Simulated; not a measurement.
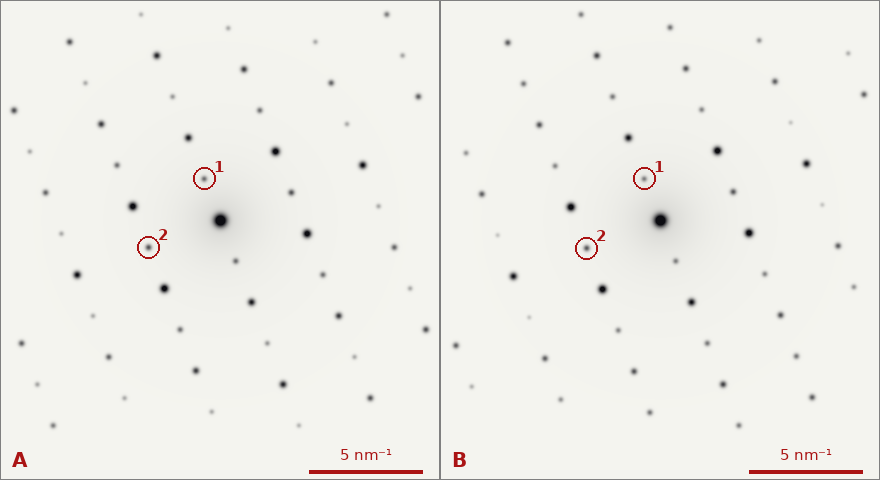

Kinematic electron diffraction patterns (200 kV, B = 0.5 Å², same scale) along [110] of the run's own cell, for the start and the end of one relaxation of CeGa3B with DFT, PAW plane waves, pbe. k mesh 6×6×6. The start is a generated model structure, and the relaxation ends in the nearest stationary point of its symmetry, not necessarily the ground state. Spot 1 is 0 0 -1 and spot 2 is -1 1 0 in both.

Start structure:

```yaml
crystal:
  lattice:
    - [0.00000, 4.15236, 0.00000]
    - [4.15236, 0.00000, 0.00000]
    - [2.07618, 2.07618, -5.10027]
  atoms:
    - { symbol: Ce, position: [0.13650, 0.13650, 0.72700] }
    - { symbol: B, position: [0.52210, 0.52210, 0.95580] }
    - { symbol: Ga, position: [0.88580, 0.38580, 0.22840] }
    - { symbol: Ga, position: [0.38580, 0.88580, 0.22840] }
    - { symbol: Ga, position: [0.75040, 0.75040, 0.49920] }
```

Question: Which pattern belongs to the start structure, and which to the relaxed one?

Answer: A is the start: its cell gives d(1) = 5.100 Å, d(2) = 2.936 Å and an angle of 90.0°. B is the relaxed structure, with d(1) = 5.101 Å (+0.0 %), d(2) = 2.861 Å (-2.6 %) and 90.0°.

Question: Name reflections whose intensity changes strongly on relaxation.

Answer: 0 0 4 goes from 34 to 19 % of the strongest spot.

Question: What did the relaxation do to the structure and the energy?

Answer: The volume changed by -5.1 % to 16.70 Å³ an atom; with the mean shift removed, the atoms moved by up to 0.18 Å relative to the cell; the space group stayed I4mm (No. 107); the free energy fell by 81 meV an atom. Relaxed cell: a = 4.046 Å, b = 4.046 Å, c = 5.848 Å, α = 69.76°, β = 69.76°, γ = 90.00°.

The run behind this (5 atoms in its input) needed 90 s (wall time) on 2 threads of Arm Neoverse V1, with a peak memory of 0.41 GiB. Launch command: `dft run input.yaml --threads 2 --pin off --max-ram 2560MiB --backend cpu --events-out ev --progress --plain --runs-dir out`. The host was shared, so the time is rough. The program was a development build.
